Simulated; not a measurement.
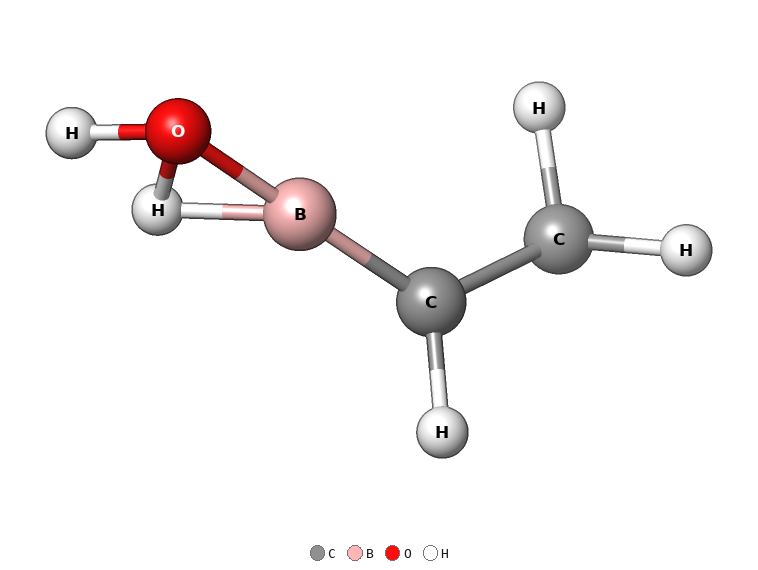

Starting geometry of the run.

The calculation was set up as follows.

```yaml
crystal:
  periodic: [false, false, false]
  atoms:
    - {symbol: C, position_ang: [-0.930715, 0.567760, -0.814909]}
    - {symbol: C, position_ang: [-0.084429, -0.528768, -0.230821]}
    - {symbol: B, position_ang: [0.974879, -0.408832, 0.655054]}
    - {symbol: O, position_ang: [2.019987, -0.313620, 1.454304]}
    - {symbol: H, position_ang: [-0.870495, 0.580861, -1.908083]}
    - {symbol: H, position_ang: [1.103102, -0.584423, 1.784313]}
    - {symbol: H, position_ang: [-0.621910, 1.554442, -0.463822]}
    - {symbol: H, position_ang: [-0.325932, -1.546247, -0.535007]}
    - {symbol: H, position_ang: [1.825579, -0.351837, 2.396106]}
basis:
  gaussian: {orbitals: def2-SVP}
hamiltonian: {xc: pbe, dispersion: d4}
relax: {f_tol: 0.03, max_steps: 250}
```

It was started with:

```sh
dft run in.yaml --threads 2 --pin off --events-out ev --progress --plain --max-ram 4352MiB
```

Result (its end):

```
mean field -4869.45622966 eV, -178.9492158041 hartree, gradient 2.2e-5 eV, S^2 0.000000; 1 other end points of the search recorded, 0 dependent functions left out
the calculation of the forces begins
reference -4869.45626095 eV, -178.9492169538 hartree; 15, 15 occupied and 66, 66 virtual orbitals, 903 factors
Total energy: -4869.58574396 eV, -178.9539753668 hartree
Atom 0 at    -0.324932     0.542837    -0.928196 Å, force    -0.019202     0.020954     0.028258 eV/Å
Atom 1 at    -0.237459    -0.550346    -0.136512 Å, force    -0.000819    -0.003600    -0.010845 eV/Å
Atom 2 at     0.750652    -0.653823     1.069876 Å, force     0.010625    -0.002552    -0.004523 eV/Å
Atom 3 at     1.567391     0.409894     1.338144 Å, force    -0.004657    -0.023399     0.013391 eV/Å
Atom 4 at    -1.029086     0.611594    -1.775817 Å, force     0.012038    -0.005940    -0.005897 eV/Å
Atom 5 at     0.811471    -1.656842     1.772630 Å, force    -0.001348     0.021698    -0.009186 eV/Å
Atom 6 at     0.310337     1.427678    -0.744948 Å, force     0.002505    -0.019808    -0.006042 eV/Å
Atom 7 at    -0.900780    -1.405698    -0.363248 Å, force     0.011318     0.007966     0.008337 eV/Å
Atom 8 at     2.142471     0.244042     2.105206 Å, force    -0.010459     0.004681    -0.013493 eV/Å
Dipole moment:     0.124091     0.027329     0.127798 e Å
```

A run of the calculation behind this (9 atoms in its input) took 21 s (wall time) on 2 threads of Intel Xeon Platinum 8223CL. The host was shared, so the time is rough. The program was a development build.
